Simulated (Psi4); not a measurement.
Run report: CH$_{4}$AlClO (charge +1), single-point calculation

System: CH$_{4}$AlClO, charge +1, multiplicity 2.
Method: OMP2/6-31G*, UHF (Psi4 1.11).

The run did not end well. The geometry is that of the parent species in another charge or spin state. The geometry comes from this level: PBE0-D4/def2-TZVP.

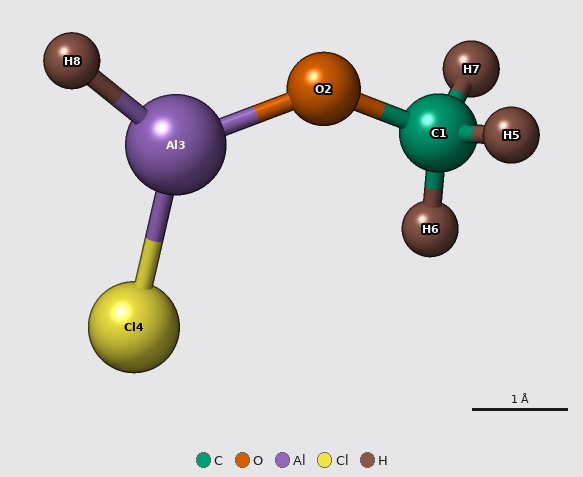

The input geometry (ball-and-stick view, seen at a tilt; atoms are numbered from 1 in the order of the input). Sticks mark near contacts.

The input (ch4alclo.in):
```
memory 2200 MB

molecule geom {
  1 2
  C
  O 1 R2
  Al 2 R3 1 A3
  Cl 3 R4 2 A4 1 D4
  H 1 R5 2 A5 3 D5
  H 1 R6 5 A6 2 D6
  H 1 R7 5 A7 6 D7
  H 3 R8 2 A8 1 D8

  R2 = 1.399641
  R3 = 1.672278
  A3 = 136.49692
  R4 = 2.096715
  A4 = 118.94137
  D4 = -0.00159
  R5 = 1.094322
  A5 = 109.86062
  D5 = -120.25771
  R6 = 1.095722
  A6 = 108.32923
  D6 = -123.03375
  R7 = 1.094272
  A7 = 108.04102
  D7 = -117.15187
  R8 = 1.563265
  A8 = 119.76069
  D8 = 179.99979
  units angstrom
  symmetry c1
}

set basis 6-31G*
set reference uhf
set puream true
set e_convergence 1e-09
set d_convergence 1e-08
set scf_type pk
set num_frozen_docc 12
set maxiter 100

energy('omp2')
print_variables()
```

Command:
```bash
psi4 -n 1 ch4alclo.in ch4alclo.out
```

What the program printed:
```
Psi4 1.11 release

   => Loading Basis Set <=

    Name: 6-31G*
    Role: ORBITAL
    Keyword: BASIS

         ---------------------------------------------------------
                                   SCF
                              UHF Reference
                        1 Threads,   2098 MiB Core
         ---------------------------------------------------------

  ==> Geometry <==

    Molecular point group: c1
    Full point group: C1

    Geometry (in Angstrom), charge = 1, multiplicity = 2:

       Center              X                  Y                   Z               Mass
    ------------   -----------------  -----------------  -----------------  -----------------
         C            0.000018096636     1.521138699577    -1.795960180890    12.000000000000
         O            0.000018096636     1.521138699577    -0.396319180890    15.994914619570
         AL           0.000018096636     0.369953280425     0.816646539985    26.981538530000
         CL          -0.000032822285    -1.659409800555     0.289485014279    34.968852682000
         H            0.889036975927     2.039759516284    -2.167737695577     1.007825032230
         H           -0.006915801263     0.507570931578    -2.212180077119     1.007825032230
         H           -0.881992563404     2.051743679108    -2.167372029458     1.007825032230
         H            0.000023070595     0.820120644704     2.313692566111     1.007825032230

  Running in c1 symmetry.

  Rotational constants: A =      0.30895  B =      0.08236  C =      0.06583 [cm^-1]
  Rotational constants: A =   9262.11434  B =   2469.22341  C =   1973.56543 [MHz]
  Nuclear repulsion =  196.040747010060699

  Charge       = 1
  Multiplicity = 2
  Electrons    = 47
  Nalpha       = 24
  Nbeta        = 23

  ==> Algorithm <==

  SCF Algorithm Type is PK.
  DIIS enabled.
  MOM disabled.
  Fractional occupation disabled.
  Guess Type is SAD.
  Energy threshold   = 1.00e-09
  Density threshold  = 1.00e-08
  Integral threshold = 1.00e-12

  ==> Primary Basis <==

  Basis Set: 6-31G*
    Blend: 6-31G*
    Number of shells: 36
    Number of basis functions: 72
    Number of Cartesian functions: 76
    Spherical Harmonics?: true
    Max angular momentum: 2

  ==> Integral Setup <==

  Using in-core PK algorithm.
   Calculation information:
      Number of atoms:                   8
      Number of AO shells:              36
      Number of primitives:            100
      Number of atomic orbitals:        76
      Number of basis functions:        72

      Integral cutoff                 1.00e-12
      Number of threads:                 1

  Performing in-core PK
  Using 6909012 doubles for integral storage.
  We computed 193460 shell quartets total.
  Whereas there are 222111 unique shell quartets.

  ==> DiskJK: Disk-Based J/K Matrices <==

    J tasked:                  Yes
    K tasked:                  Yes
    wK tasked:                  No
    Memory [MiB]:             1573
    Schwarz Cutoff:          1E-12

  Minimum eigenvalue in the overlap matrix is 1.3657911264E-02.
  Reciprocal condition number of the overlap matrix is 2.9104657739E-03.
    Using symmetric orthogonalization.

  ==> Pre-Iterations <==

  SCF Guess: Superposition of Atomic Densities via on-the-fly atomic UHF (no occupation information).

   -------------------------
    Irrep   Nso     Nmo
   -------------------------
     A         72      72
   -------------------------
    Total      72      72
   -------------------------

  ==> Iterations <==

                        Total Energy        Delta E     RMS |[F,P]|

   @UHF iter SAD:  -815.55676483808634   -8.15557e+02   0.00000e+00
   @UHF iter   1:  -816.00511531541702   -4.48350e-01   6.26873e-03 DIIS/ADIIS
   @UHF iter   2:  -816.08636268841224   -8.12474e-02   4.40725e-03 DIIS/ADIIS
   @UHF iter   3:  -816.12713702294081   -4.07743e-02   7.86189e-04 DIIS/ADIIS
   @UHF iter   4:  -816.13094932187062   -3.81230e-03   2.77747e-04 DIIS/ADIIS
   @UHF iter   5:  -816.13200502486188   -1.05570e-03   2.00524e-04 DIIS/ADIIS
   @UHF iter   6:  -816.13274835212485   -7.43327e-04   1.51077e-04 DIIS/ADIIS
   @UHF iter   7:  -816.13349078229021   -7.42430e-04   1.54185e-04 DIIS/ADIIS
   @UHF iter   8:  -816.13332867009183    1.62112e-04   1.51997e-04 DIIS/ADIIS
   @UHF iter   9:  -816.13150609132447    1.82258e-03   1.36592e-04 DIIS/ADIIS
[... 81 lines of further cycles ...]
   @UHF iter  91:  -816.13199652326284   -2.25489e-03   1.67883e-04 DIIS/ADIIS
   @UHF iter  92:  -816.12997662957093    2.01989e-03   2.09139e-04 DIIS/ADIIS
   @UHF iter  93:  -816.13036359425973   -3.86965e-04   1.97586e-04 DIIS/ADIIS
   @UHF iter  94:  -816.12995280015753    4.10794e-04   2.07810e-04 DIIS/ADIIS
   @UHF iter  95:  -816.13070806404039   -7.55264e-04   1.54245e-04 DIIS/ADIIS
   @UHF iter  96:  -816.13024702407051    4.61040e-04   1.80042e-04 DIIS/ADIIS
   @UHF iter  97:  -816.13138954864303   -1.14252e-03   1.30855e-04 DIIS/ADIIS
   @UHF iter  98:  -816.13027704774959    1.11250e-03   1.59935e-04 DIIS/ADIIS
   @UHF iter  99:  -816.13333728646091   -3.06024e-03   1.65054e-04 DIIS/ADIIS
   @UHF iter 100:  -816.13045951892593    2.87777e-03   2.40891e-04 DIIS/ADIIS

PsiException: Could not converge SCF iterations in 100 iterations.

  Failed to converge.

psi4.driver.p4util.exceptions.SCFConvergenceError: Could not converge SCF iterations in 100 iterations.

Printing out the relevant lines from the Psithon --> Python processed input file:
    core.set_global_option("E_CONVERGENCE", 1e-09)
    core.set_global_option("D_CONVERGENCE", 1e-08)
    core.set_global_option("SCF_TYPE", "pk")
    core.set_global_option("NUM_FROZEN_DOCC", 12)
    core.set_global_option("MAXITER", 100)
--> energy('omp2')
    print_variables()

!-------------------------------------------------------!
!                                                       !
!  Could not converge SCF iterations in 100 iterations. !
!                                                       !
!-------------------------------------------------------!

    Psi4 run time: 0:00:05.50
```

What the run reported:

| quantity | value |
| --- | --- |
| outcome | not converged |
| hardware | 1 thread of Intel Xeon (Granite Rapids), 64 GiB of memory available, shared host |
| wall time | 6.9 s |
| peak memory | 0.24 GiB |

Diagnosis:

The run did not converge: “Could not converge SCF iterations in 100 iterations.” Its last values are not results.
